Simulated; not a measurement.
# Wannier-function calculation of GaBAs2

GaBAs2 (R3m, 4 atoms in the cell), computed with maximally localised Wannier functions of PBE bands, plane waves, PAW, no spin polarisation.

The structure was built on a prototype by a generator; it need not be a known phase. The geometry comes from this level: r2SCAN. It belongs to a series of runs on one base structure; here: cation s and anion p, disentangled. Figures and captions count atoms from 1; the log counts them from 0 in places.

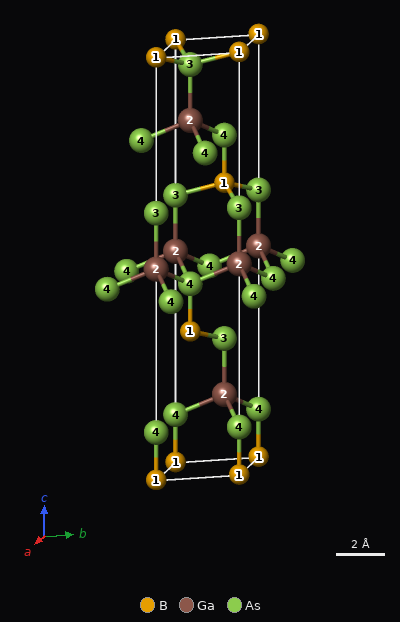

Figure 1. The structure as given in the input (ball-and-stick view of the cell 3 times as large as that of the calculation, set on its symmetry axes, seen slightly off an axis; bonded neighbours outside the cell are drawn too; atoms are numbered from 1 in the order of the input). An atom can appear more than once, as a periodic image. Near neighbours in the periodic cell (some may lie outside the picture): B has 4 As at 2.07 to 2.23 Å; Ga has 4 As at 2.35 to 2.44 Å; As has 3 B at 2.23 Å and 1 Ga at 2.44 Å; As has 1 B at 2.07 Å and 3 Ga at 2.35 Å.

Input file
```yaml
crystal:
  lattice:
    - [1.8475396873, 1.0666775358, 6.1299097898]
    - [-1.8475396873, 1.0666775358, 6.1299097898]
    - [0.0, -2.1333550716, 6.1299097898]
  atoms:
    - { symbol: B, position: [0.9981151054, -0.0018848946, -0.0018848946] }
    - { symbol: Ga, position: [0.4993012128, 0.4993012128, 0.4993012128] }
    - { symbol: As, position: [0.3668791381, 0.3668791381, 0.3668791381] }
    - { symbol: As, position: [0.8857045437, 0.8857045437, 0.8857045437] }
kpoints:
  mp_grid: { grid: [6, 6, 6] }
  band_path:
    path:
      - [[0.0, 0.0, 0.0], [-0.5, -0.5, -0.5], [-0.5, -0.1868534384026, -0.8131465615974]]
      - [[-0.1868534384026, 0.1868534384026, -0.5], [-1.070378056805e-17, -8.138277348947e-17, -0.5], [0.0, 0.0, 0.0], [3.854946683481e-18, 0.3434267192013, -0.3434267192013]]
      - [[-0.3434267192013, -3.708063301166e-18, -0.6565732807987], [-0.5, -7.671293058223e-17, -0.5], [0.0, 0.0, 0.0]]
    npoints: 10
hamiltonian:
  xc: pbe
scf:
  occupations: { method: fixed }
  n_extra_bands: 8
output:
  forces: false
  stress: false
  eigenvalues: true
  wannier:
    kmesh: [6, 6, 6]
    projections:
      - { species: B, l: s, shell: 2 }
      - { species: Ga, l: s, shell: 4 }
      - { species: As, l: p, shell: 4 }
    minimise: true
    write_hr: true
    conv_tol: 1.0e-08
    max_iter: 3000
    disentanglement: { window: [-0.12, 22.23], frozen_window: [2.88, 11.03] }
  write_density: true
  write_potential: true
  elf: true
  volumetric_format: npy
```

File wannier.win
```
! dft wannier90 interface
! projections by site (counted from 0) and shell: 0 2S, 1 4S, 2 4P, 3 4P
! states of the run's bands (counted from 1): 1-38
num_bands = 38
num_wann  = 8
num_iter  = 2000
conv_tol = 1e-8
conv_window = 5
dis_win_min = -0.12
dis_win_max = 22.23
dis_froz_min = 2.88
dis_froz_max = 11.03
dis_num_iter = 10000
guiding_centres = true
ws_search_size = 3 2 2
write_hr = true

begin unit_cell_cart
Ang
        1.847539687298985       1.0666775358005864             6.1299097898
       -1.847539687298985       1.0666775358005864             6.1299097898
                      0.0      -2.1333550716011715             6.1299097898
end unit_cell_cart

begin atoms_frac
B               0.9981151054            -0.0018848946            -0.0018848946
Ga              0.4993012128             0.4993012128             0.4993012128
As              0.3668791381             0.3668791381             0.3668791381
As              0.8857045437             0.8857045437             0.8857045437
end atoms_frac

mp_grid = 6 6 6
```

Machine: 4 threads of Arm Neoverse V1, 24 GiB of memory available, shared host.

Launch command:
```bash
dft run input.yaml --threads 4 --pin off --max-ram 3686MiB --backend cpu --events-out ev --progress --plain --runs-dir out
```

The program's output
```
basis.fft_grid_basis auto: the FFT boxes are laid along the combinations [[1, -1, 0], [0, 1, 0], [0, -1, 1]] of the cell's own vectors, 3.695, 6.491 and 3.695 Å long. The dense box has 25×45×25 points. Along the cell's own vectors, as sized, it would have 45×45×45, 3.24 times as many. Of the 6 symmetry operations that the crystal satisfies within crystal.symmetry.tolerance (time reversal apart; of a slab, those that keep its plane) the dense box along the cell's own vectors carries 6, and the one as laid loses 4 of those. basis.fft_grid_basis: typed keeps the cell's own vectors: state it where this run's energies or levels are differenced outside the engine with another run's, or held beside a run that keeps those vectors. Those combinations have planes normal to reciprocal vector 3, as the cell's own vectors have. Each planar average written beside output.write_density, output.write_potential has a row for each plane of the box: 25. The volumetric files lie along those combinations, not along the cell's own vectors: a cube or XSF file states them, and fields.json those of NumPy files.
scf.n_extra_bands = 8 over 23 filled bands (N_el = 46.0): the run solves 31 bands
Engine: dft, aarch64-unknown-linux-gnu
Pseudopotentials: kind: paw
Pseudopotential: B, paw, valence charge 3, recommended cutoff 420 eV (normal), B.paw
Pseudopotential: Ga, paw, valence charge 13, recommended cutoff 420 eV (normal), Ga.paw
Pseudopotential: As, paw, valence charge 15, recommended cutoff 420 eV (normal), As.paw
Functional definition: PBE
  parameter kappa = 0.804
  parameter beta = 0.06672455060314922
  exchange = pbe_x(kappa = kappa, mu = beta*pi^2/3)
  correlation = pbe_c(beta = beta)
Crystal: 4 atoms, lattice volume = 72.482 Å³
Basis set: ecut = 420 eV, 1425 PW (Γ), FFT grids on a1−a2, a2, −a2+a3
Bands: 31, of which v1, the nominal top of the filled ones, is band 23 counted from 1 (22 counted from 0)
Symmetry: 6 space group operations
Space group: R3m (ITA 160), of the structure as read, at distance tolerance 4.2e-5 Å
k-points: 32 of 216 (time reversal used)
Non-local potential: B, projectors of the file, l = 0: 2, l = 1: 2, l = 2: 1
Non-local potential: Ga, projectors of the file, l = 0: 2, l = 1: 2, l = 2: 3, l = 3: 1
Non-local potential: As, projectors of the file, l = 0: 2, l = 1: 2, l = 2: 3, l = 3: 1
PAW form: soft (Blöchl's): semilocal exchange-correlation on the pseudo side does not see the compensation charge
PAW one-centre angular grid: B, 110 points (default); XC on 64 Gauss nodes
PAW one-centre angular grid: Ga, 590 points (default); XC on 64 Gauss nodes
PAW one-centre angular grid: As, 590 points (default); XC on 64 Gauss nodes
Initial density: superposition of atomic densities (neutral atoms: chi_scale 0, normalization atom), corrected by the library's trained network
Initial wavefunctions: pseudopotential atomic-orbital guess
Functional: x = pbe(κ = 0.804, μ = 0.2195149727645171), c = pbe(β = 0.06672455060314922)
SCF iter   1: F=—  HF=-13651.022938 eV  |F-HF|=—  |Δ(HF+E_count)|=         —  Δρ=1.54e-3  dr2=2.10e-3  ethr=1.77e-3  ⟨swp⟩=4.9  Hψ=3508  notcnv=0  defer=177
preconditioner: auto → Resta (q_TF=auto, 2.529 Å⁻¹)  ε∞=3.4  [insulator: Δε(μ)=0.383 eV  Ē_g=14.369 eV  n_scr=22 (ndim 8)  ℏωp=22.2 eV  f_vac=0.029  ε∞_Penn≈3.4]
SCF iter   2: F=—  HF=-13651.021575 eV  |F-HF|=—  |Δ(HF+E_count)|=   1.36e-3  Δρ=1.02e-3  dr2=5.67e-4  ethr=4.56e-6  ⟨swp⟩=2.0  Hψ=1728  notcnv=0  defer=192
SCF iter   3: F=—  HF=-13651.021557 eV  |F-HF|=—  |Δ(HF+E_count)|=   1.88e-5  Δρ=4.52e-4  dr2=1.85e-4  ethr=1.23e-6  ⟨swp⟩=2.0  Hψ=1415  notcnv=0  defer=191
SCF iter   4: F=—  HF=-13651.021614 eV  |F-HF|=—  |Δ(HF+E_count)|=   5.78e-5  Δρ=1.39e-4  dr2=1.97e-5  ethr=4.02e-7  ⟨swp⟩=2.0  Hψ=1186  notcnv=0  defer=121
SCF iter   5: F=—  HF=-13651.021623 eV  |F-HF|=—  |Δ(HF+E_count)|=   8.31e-6  Δρ=4.32e-5  dr2=2.18e-6  ethr=4.27e-8  ⟨swp⟩=2.0  Hψ=1661  notcnv=0  defer=67
SCF iter   6: F=—  HF=-13651.021624 eV  |F-HF|=—  |Δ(HF+E_count)|=   1.44e-6  Δρ=2.21e-5  dr2=4.56e-7  ethr=4.75e-9  ⟨swp⟩=2.0  Hψ=1661  notcnv=0  defer=67
SCF iter   7: F=-13651.021625 eV  HF=-13651.021625 eV  |F-HF|=2.88e-8  |Δ(HF+E_count)|=   3.32e-7  Δρ=5.41e-6  dr2=1.45e-8  ethr=2.17e-10  ⟨swp⟩=8.5  Hψ=4278  notcnv=0
SCF 1 converged in 7 iterations: F = -13651.021625 eV  dr2 = 1.45e-8
  greatest PAW one-centre occupation: 0.999 electrons in one spin orbital (limit 2), on the As atom at site 2 (counted from 0), in its partial waves of l = 2
```

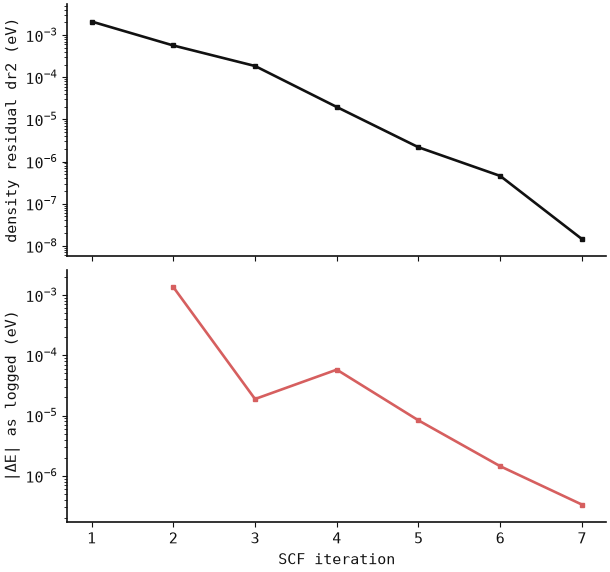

Figure 2. Convergence of the self-consistent field: density residual dr2 and size of the energy change against the SCF iteration. The residual falls at every step.

```
NSCF: frozen V_eff on 73 k-points
NSCF: frozen V_eff on 34 k-points
the Wannier pass solved 34 of the 216 points of its mesh, and has the states at the others by symmetry: states obtained by the crystal's operations at points that were solved too leave a residual of 1.97e-13 eV (read by the count's bands and the next), within 5.56e-6 eV
NSCF: frozen V_eff on 34 k-points
the Wannier pass solved 34 of the 216 points of its mesh, and has the states at the others by symmetry: states obtained by the crystal's operations at points that were solved too leave a residual of 2.05e-13 eV (read by the count's bands and the next), within 5.56e-6 eV
NSCF: frozen V_eff on 34 k-points
the Wannier pass solved 34 of the 216 points of its mesh, and has the states at the others by symmetry: states obtained by the crystal's operations at points that were solved too leave a residual of 4.82e-13 eV (read by the count's bands and the next), within 5.56e-6 eV
SCF converged after 7 iterations
Free energy (F): -13651.021625 eV
Harris-Foulkes:  -13651.021625 eV  (|F-HF|=2.88e-8)
Internal energy: -13651.021625 eV  (E = F + TS)
E sigma→0 (E₀):  -13651.021625 eV
Fermi energy:    9.880518 eV
--- Per-component energies (eV) ---
  E_band       = -520.134428
  E_kinetic    = 368.480074
  E_local      = -5711.072221  (includes V_loc(G=0)·N_el)
  E_nonlocal   = -904.296174
  E_hartree    = 2965.702092
  E_xc         = -259.301357
  E_vxc        = -254.369091  (∫ρ·V_xc dr)
  E_paw        = -5738.156509  (= ΣΔE_a)
  E_vpaw       = 49.716423  (= ΣTr[D̂ρ^β])
  E_aug_tail   = -0.000095  (compensation charges beyond the density's cutoff)
  E_ewald      = -4372.377434
  E_smearing   = -0.000000  (= −TS)
  E_closure    = -0.000000  (closes the sum)
  Σ components = -13651.021625   (vs F -13651.021625, Δ=0.00e0)
--- Band table (eV; the first three rows and the last of 32) ---
  k-point 0: bands = ["-26.5096", "-26.5046", "-26.5046", "-26.4981", "-26.4981", "-25.7769", "-25.7652", "-25.7652", "-25.7469", "-25.7469", "-5.4641", "-5.4114", "-5.4114", "-5.3144", "-5.3144", "-4.5159", "-2.2281", "1.6288", "7.5806", "7.5806", "9.0290", "9.8805", "9.8805", "10.2326", "11.5993", "12.4096", "12.4096", "12.9269", "14.4421", "14.4421", "17.3390"]
  k-point 1: bands = ["-26.5091", "-26.5047", "-26.5039", "-26.4984", "-26.4979", "-25.7764", "-25.7655", "-25.7651", "-25.7470", "-25.7461", "-5.4843", "-5.4202", "-5.4000", "-5.3239", "-5.3131", "-4.1537", "-1.9889", "1.8800", "5.7511", "7.1266", "7.4395", "8.4832", "9.0636", "11.2923", "12.2555", "12.7536", "13.4801", "13.6262", "15.1679", "15.5248", "17.9599"]
  k-point 2: bands = ["-26.5084", "-26.5046", "-26.5029", "-26.4987", "-26.4971", "-25.7755", "-25.7660", "-25.7648", "-25.7470", "-25.7444", "-5.5421", "-5.3988", "-5.3822", "-5.3377", "-5.3051", "-3.1853", "-1.5128", "2.1349", "4.1702", "4.7662", "6.4565", "6.9710", "8.0517", "11.1001", "12.4524", "13.3212", "14.6778", "15.1050", "15.9892", "16.8222", "16.9946"]
  k-point 31: bands = ["-26.5096", "-26.5046", "-26.5046", "-26.4981", "-26.4981", "-25.7769", "-25.7652", "-25.7652", "-25.7469", "-25.7469", "-5.4786", "-5.4115", "-5.4115", "-5.3144", "-5.3144", "-3.9357", "-3.3634", "4.1923", "5.1522", "7.7199", "7.7199", "9.3838", "9.3838", "10.3664", "12.4952", "13.0381", "13.0381", "14.5258", "14.8466", "14.8466", "17.8368"]
Wannier search: line search 1 of at most 3000: gauge-dependent spread (as the search counts it) 4.5599472 Å², largest recent change 4.3e0 Å² and fall left 6.2e-2 Å² against conv_tol 1.0e-8 Å², 0 stops escaped
WARN: [file] by an estimate from the overlaps, the levels of the selected subspace lie 0.027 eV from the frozen bands on average, midway between mesh points. Up to 0.02 eV counts as a good interpolation. More projections, another frozen window or a finer output.wannier.kmesh can bring them closer
WARN: [file] 84 periodic images of 84 elements of H(R) lie 4.88e-4 to 1.95e-3 Å beyond their element's nearest image, near the 9.77e-4 Å window within which an element is shared among its images; whether they share it moves the interpolated H(k) by 4.7e-2 eV (Frobenius norm, root mean square over the Brillouin zone); at the model's own mesh points H(k) does not change
```

File rho_z.tsv
```
# z_ang	rho[e/angstrom^3]
# format = dft-planar-average/11
# lattice	1.847539687	1.066677536	6.129909790
# lattice	-1.847539687	1.066677536	6.129909790
# lattice	0.000000000	-2.133355072	6.129909790
# sites	4
# site	5	1.847539687	1.066677536	6.095247088
# site	31	0.000000000	0.000000000	9.182014177
# site	33	0.000000000	0.000000000	6.746808061
# site	33	0.000000000	0.000000000	16.287866860
0.000000	4.980819e-1
0.259621	3.719153e-1
0.519243	3.060048e-1
0.778864	2.840964e-1
1.038485	2.946773e-1
1.298106	3.457925e-1
1.557728	4.567917e-1
1.817349	6.298090e-1
2.076970	8.239505e-1
2.336591	9.783306e-1
2.596213	1.074612e0
2.855834	1.137547e0
3.115455	1.140085e0
3.375076	1.004075e0
3.634698	7.493652e-1
3.894319	5.069283e-1
4.153940	3.651949e-1
4.413561	3.212515e-1
4.673183	3.523661e-1
4.932804	4.546413e-1
5.192425	6.174252e-1
5.452046	7.859022e-1
5.711668	8.725667e-1
5.971289	8.238455e-1
6.230910	6.706754e-1
```

File wannier.spreads.toml
```
omega_i_ang2 = 24.759109243255182
omega_d_ang2 = 0.45743799713994343
omega_od_ang2 = 3.468783339695336
omega_total_ang2 = 28.68533058009046
least_projectability = 0.09049532298625106
b_vectors_match_mmn = true
n_iter = 46
converged = true
rejected_fitted_steps = 1
dis_converged = true
dis_n_iter = 588
dis_n_moved = 0
dis_level_miss = 0.02705729136347591

[[wannier]]
r = [-0.08640802480085515, 0.04989109092708216, 16.779034327262117]
spread = 3.158872052351228

[[wannier]]
r = [-0.10772489534407496, -0.30224713437673345, 16.06291599401505]
spread = 3.1710355836740973

[[wannier]]
r = [0.20787546035517973, 0.24442090587231885, 16.06291504812914]
spread = 3.1710375714905013

[[wannier]]
r = [-0.4043687410803913, 0.233462212803758, 6.600606201957774]
spread = 3.5369746538359195

[[wannier]]
r = [0.40460936948990456, 0.23371320235516754, 6.600737797184361]
spread = 3.5402376105903386

[[wannier]]
r = [-0.00009645993059470509, -0.46725848692550936, 6.600737733088037]
spread = 3.5402380481734

[[wannier]]
r = [1.8467532599642165, 1.0671316910901696, 6.498875839683147]
spread = 3.853762019843039

[[wannier]]
r = [-0.0005435382459733581, 0.000313697983972522, 8.578838331358634]
spread = 4.713173040131068

[[curvature_check]]
after_line_search = 15
omega_tilde_before_ang2 = 4.191911475924491
krylov_steps = 29
lowest_ritz_value_ang2 = -1.0388429594561948
residual_ang2 = 2.4509823876657847e-17
settled = true
first_negative_step = 4
curvature_along_ang2 = -1.0388414176560004
angle_rad = 0.8165286643420826
omega_tilde_after_ang2 = 3.9448064123700326
outcome = "escaped"

[[curvature_check]]
after_line_search = 46
omega_tilde_before_ang2 = 3.9262213368352796
krylov_steps = 22
lowest_ritz_value_ang2 = 0.10293963817621135
residual_ang2 = 4.175448052039067e-10
settled = true
outcome = "no-negative-curvature"
```

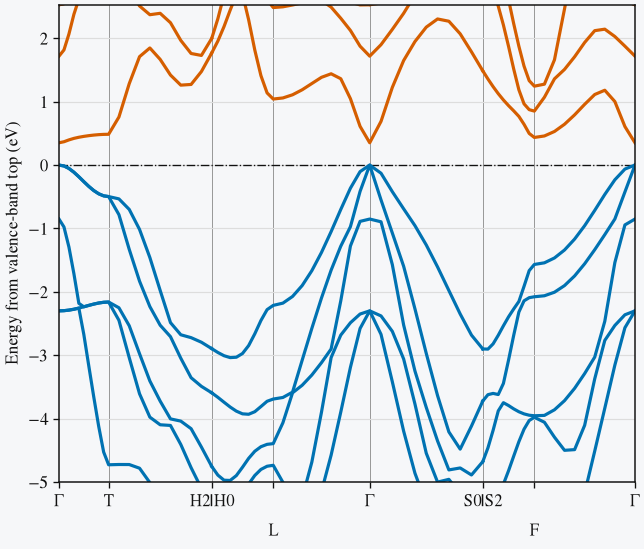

Figure 3. Band structure along Γ–T–H2|H0–L–Γ–S0|S2–F–Γ, with energies from the valence-band top. There is a gap of 0.35 eV on this path, direct, at Γ.

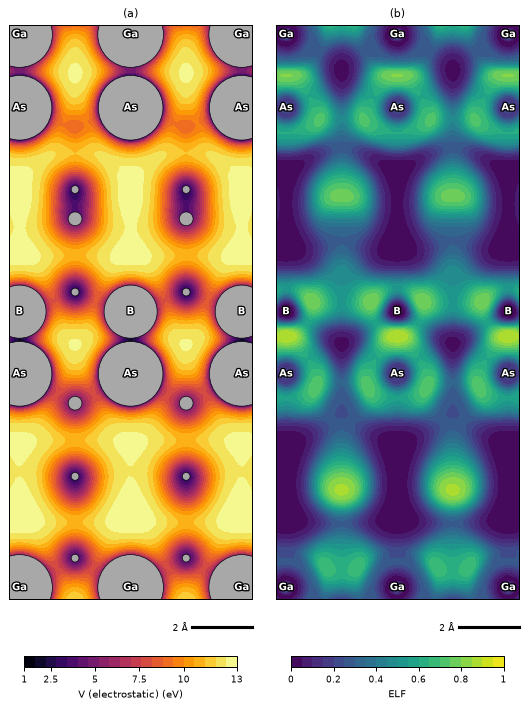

Figure 4. (a) electrostatic potential energy of an electron; (b) electron localisation function on the (100) plane of the conventional cell. Grey discs, where drawn, cover atomic cores. Atoms in the plane: B, Ga and As. Outside the cores the potential energy rises away from the atoms and is highest about 2.2 Å from the nearest atoms; outside the discs it spans about 11 eV, and its zero is arbitrary. In a PAW calculation such maps are meaningful between the atoms, not at the nuclei.

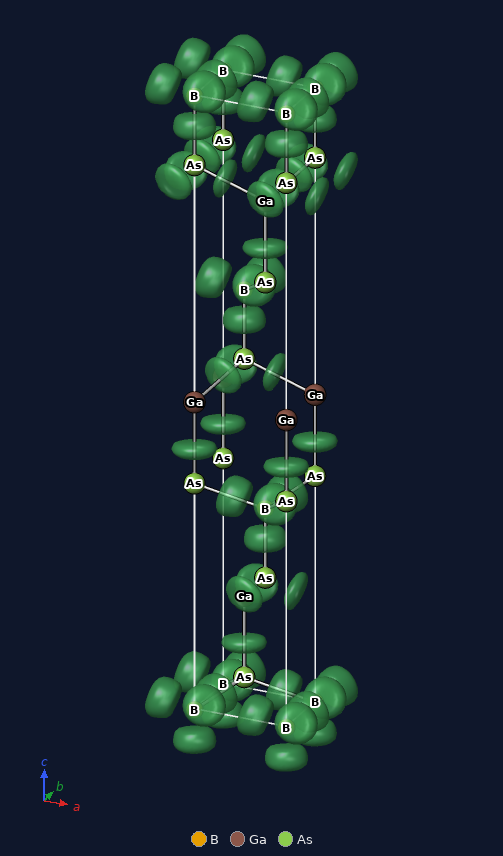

Figure 5. Isosurface of the electron localisation function at 0.7 (green), seen slightly off an axis. Core shells and regions of very low density are left out. Sticks mark near contacts. The outline is the cell set on symmetry axes. Values along the shortest contacts: Ga–As (2.35 Å): the ELF peaks at about 0.80 between the atoms, which marks a shared electron pair.

Key numbers

```csv
quantity,value
outcome,converged
space group (tolerance 0.01 Å),R3m (160)
electrons treated,46
free energy,−13651.0216 eV
total spread of the Wannier functions,28.685 Å²
Fermi energy,9.881 eV
gap on the k-point mesh,0.35 eV
wall time,18 s (CPU time 62 s)
peak memory,0.58 GiB
```
